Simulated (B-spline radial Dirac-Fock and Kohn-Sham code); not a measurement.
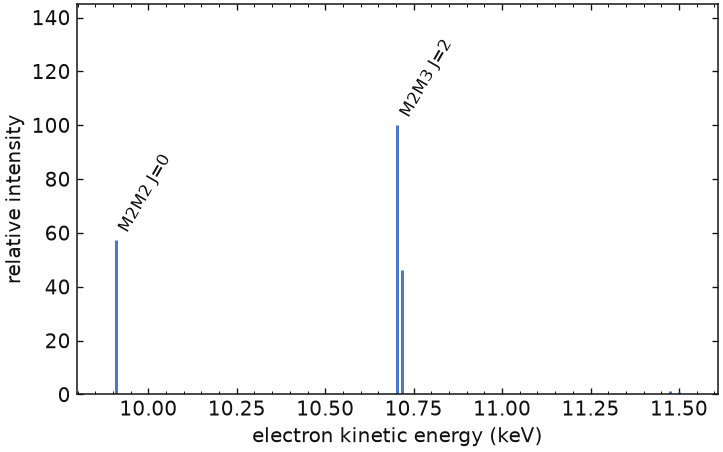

**Figure.** The Auger multiplet of an L2 hole with both final holes in M23, lines labelled by the leading pair of holes and J, as sticks. Kinetic energies count from the vacuum level; very weak lines are left out. Lines are named by their largest jj component, which in light atoms can differ from the customary names. Species: Th²⁺, configuration [Rn] 5f1 6d1, inside a Watson sphere of charge −2 and radius 3 Å that stands in for a crystal. Level of theory: Dirac–Fock ΔSCF energies in intermediate coupling of the two holes, Coulomb rates, valence shells as spectators; calculated with a B-spline radial atomic code.

The strongest line is L2-M2M3 J=2 at 10.704 keV (49 % of the multiplet), followed by L2-M2M2 J=0 at 9.9083 keV (28 %), L2-M2M3 J=1 at 10.716 keV (22 %), L2-M3M3 J=0 at 11.476 keV (0.65 %). The lines shown span 9.908 keV to 11.50 keV.
